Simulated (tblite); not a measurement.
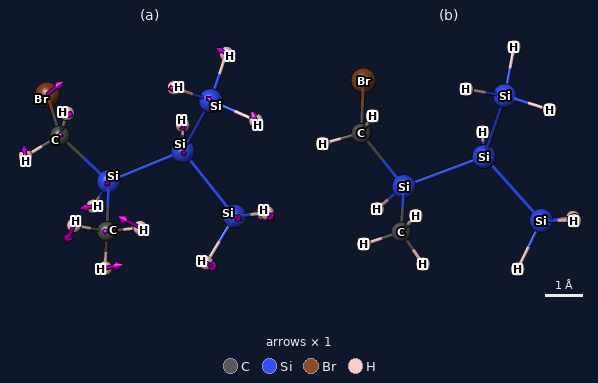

The structure of C2H13BrSi4 before (left) and after (right) a relaxation, at one scale. The purple arrows give the displacements, at their true length.

Style: ball-and-stick. Shown face on.

Method: GFN2-xTB geometry optimisation, gas phase in tblite. 

> What changed between the two?

The atom that moves furthest after the best rigid fit is an H atom (0.79 Å). By element the largest moves are H 0.79 Å, Br 0.67 Å, Si 0.28 Å, C 0.15 Å. Near-neighbour distances that change, for instance: Si–Si 2.203 → 2.344 Å, Si–Si 2.251 → 2.329 Å, C–Si 1.855 → 1.924 Å, C–Si 1.870 → 1.902 Å. Bond angles that change, for instance: Si–Si–H 106.4° → 118.5°, Si–Si–Si 106.8° → 113.9°, Si–C–H 106.9° → 113.6°. Among other motions, groups turn about C–Si by about 45°. The energy falls by 66.4 kJ/mol in 121 geometry steps.

The GFN2-xTB geometry optimisation behind this (20 atoms in its input) took 2.6 s of wall time on one thread of Arm Neoverse N1, with a peak memory of 0.18 GiB. The host was shared, so the time is rough.
